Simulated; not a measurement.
A series of calculations on SnH3Cl

Part 1: Relaxation

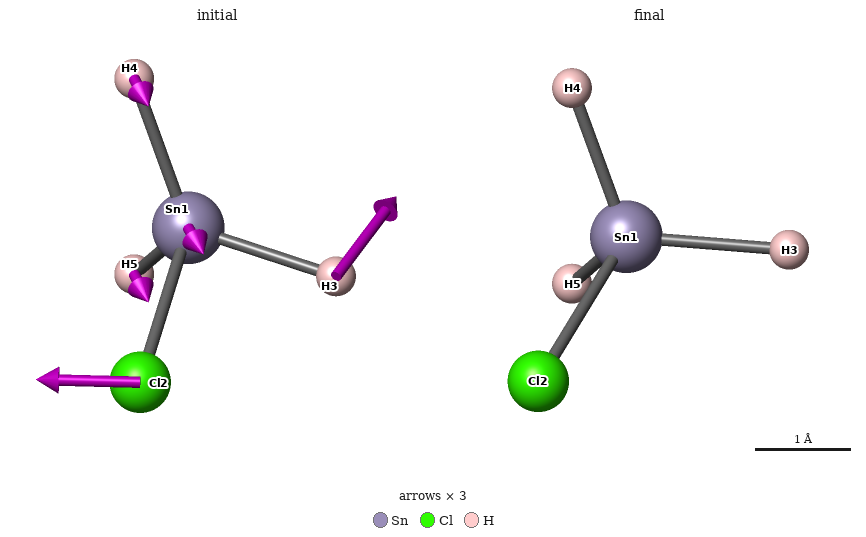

The structure of SnH3Cl before (left) and after (right) a relaxation, at one scale. The purple arrows give the displacements, magnified 3 times.

Style: ball-and-stick. Shown from a free direction.

The run was meant to prepare an end point of a later path (reaction) calculation, from a guessed geometry; whether the relaxed structure still is that end point isn't judged here.

Computed with RKS PBE/def2-SVP. Set-up: no spin polarisation; force threshold 0.03 eV/Å; at most 50 steps.

Describe what moved and what it gained.

After 4 geometry steps the energy has fallen by 0.455 eV. The largest force component goes from 1.1 to 0.0072 eV/Å. The largest move after the best rigid fit is that of H3, 0.46 Å. By element the largest moves are H 0.46 Å, Cl 0.37 Å, Sn 0.15 Å. Near-neighbour distances that change, for instance: Sn1–Cl2 2.393 → 2.378 Å. Bond angles that change, for instance: Cl2–Sn1–H3 76.9° → 106.4°, H3–Sn1–H4 119.4° → 112.4°, Cl2–Sn1–H4 111.7° → 106.4°. The run took 4.4 s on 1 thread of Intel(R) Xeon(R) Platinum 8488C (Sapphire Rapids), with other jobs on the host, peak memory 0.12 GiB.

Part 2: Relaxation

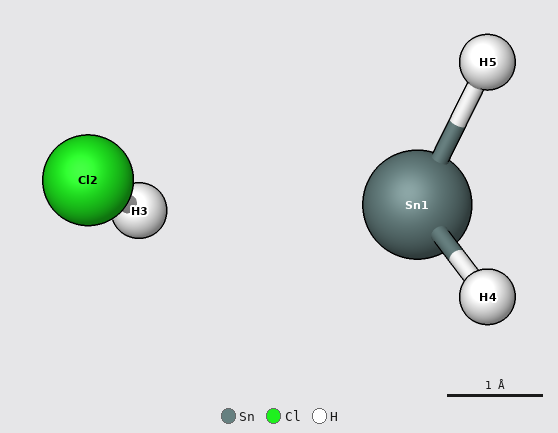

This is the input geometry for a relaxation of SnH$_{3}$Cl. Style: ball-and-stick. Shown at a tilt.

The run was meant to prepare an end point of a later path (reaction) calculation, from a guessed geometry; whether the relaxed structure still is that end point isn't judged here.

Method: RKS PBE/def2-SVP.

The input:
```yaml
crystal:
  periodic: [false, false, false]
  atoms:
    - { symbol: Sn, position_ang: [-0.020787, 0.0, -0.812463] }
    - { symbol: Cl, position_ang: [1.955236, 0.0, 2.201909] }
    - { symbol: H, position_ang: [2.35285, 0.0, 0.921417] }
    - { symbol: H, position_ang: [-1.24735, 1.278337, -0.521231] }
    - { symbol: H, position_ang: [-1.24735, -1.278337, -0.521231] }
basis:
  gaussian: { orbitals: def2-SVP }
hamiltonian:
  xc: pbe
relax:
  f_tol: 0.03
  max_steps: 50
```

Launched with:
```bash
dft run input.yaml --threads 1 --pin off --max-ram 2048MiB --backend cpu --events-out ev --progress --plain --runs-dir out
```

Question: Predict the outcome.

Answer: Cl2 moves most after the best rigid fit: 0.83 Å. Largest moves by element: Cl 0.83 Å, H 0.33 Å, Sn 0.17 Å. Among the contacts that change: Sn1–Cl2 3.604 → 2.941 Å, Cl2–H3 1.341 → 1.301 Å, Sn1–H4 1.795 → 1.800 Å. After 8 geometry steps the energy has fallen by 4.44 kcal/mol. The largest force component goes from 1 to 0.01 eV/Å. The run took 6.6 s on 1 thread of Intel(R) Xeon(R) Platinum 8488C (Sapphire Rapids), on a shared host, peak memory 0.11 GiB.

Step by step:

```json
{"step": "0", "E − E(0), kcal/mol": "0.00", "largest force component, eV/Å": "1.0009"}
{"step": "1", "E − E(0), kcal/mol": "-1.13", "largest force component, eV/Å": "0.6546"}
{"step": "2", "E − E(0), kcal/mol": "-1.29", "largest force component, eV/Å": "0.8097"}
{"step": "3", "E − E(0), kcal/mol": "-2.38", "largest force component, eV/Å": "0.4285"}
{"step": "4", "E − E(0), kcal/mol": "-2.84", "largest force component, eV/Å": "0.9254"}
{"step": "5", "E − E(0), kcal/mol": "-4.24", "largest force component, eV/Å": "0.1543"}
{"step": "6", "E − E(0), kcal/mol": "-4.38", "largest force component, eV/Å": "0.1785"}
{"step": "7", "E − E(0), kcal/mol": "-4.44", "largest force component, eV/Å": "0.0574"}
{"step": "8", "E − E(0), kcal/mol": "-4.44", "largest force component, eV/Å": "0.0102"}
```

The structure at the end:

```xyz
5

Sn   -0.0184    0.0000   -0.9810
Cl    1.3603    0.0000    1.6171
H     2.5682    0.0000    1.1351
H    -1.0587    1.2750   -0.2514
H    -1.0587   -1.2750   -0.2514
```

After the run, drawn alike:

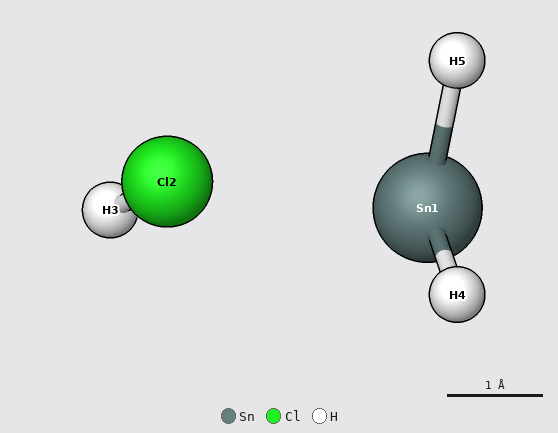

Limits of the set-up: the start holds two separate molecules, 2.9 Å apart at their closest, whose relative position is a soft coordinate and is computed without a dispersion correction.

Part 3: Path

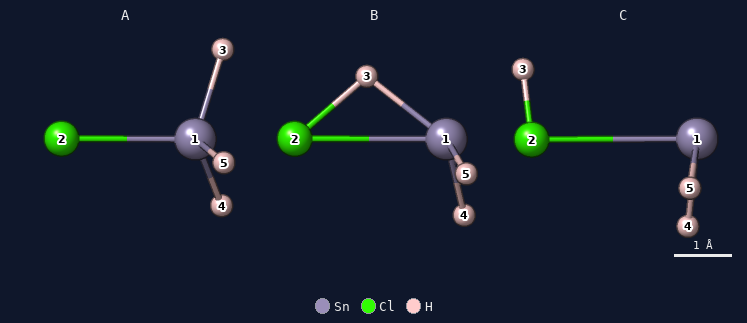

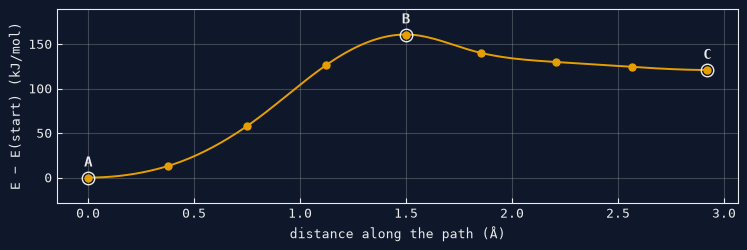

NEB run on SnH3Cl. Images are numbered from 0 (start) to 8 (end). Frames A to C are images 0, 4, 8. Style: ball-and-stick. Shown from a free direction.

The calculation used RKS PBE/def2-SVP. Settings: 7 movable images; climbing image; force threshold 0.05 eV/Å; iteration limit 60; starting path through a guess of the saddle point.

### Read off the barrier and say what moves.

A hydrogen atom shifts from one atom to another. Breaking: Sn1–H3 (1.72 → 1.82 at the top → 3.34 Å). Forming: Cl2–H3 (3.31 → 1.72 at the top → 1.30 Å). The energy climbs by 160.8 kJ/mol to image 4 and then falls by 39.9 kJ/mol, so the end point sits at +120.9 kJ/mol. The band is converged. At the top, the vibrational analysis gives one imaginary mode (796i cm⁻¹), as a transition state must have.

Cost: 47 s on 1 thread of Intel(R) Xeon(R) Platinum 8488C (Sapphire Rapids), with other jobs on the host, peak memory 0.12 GiB.
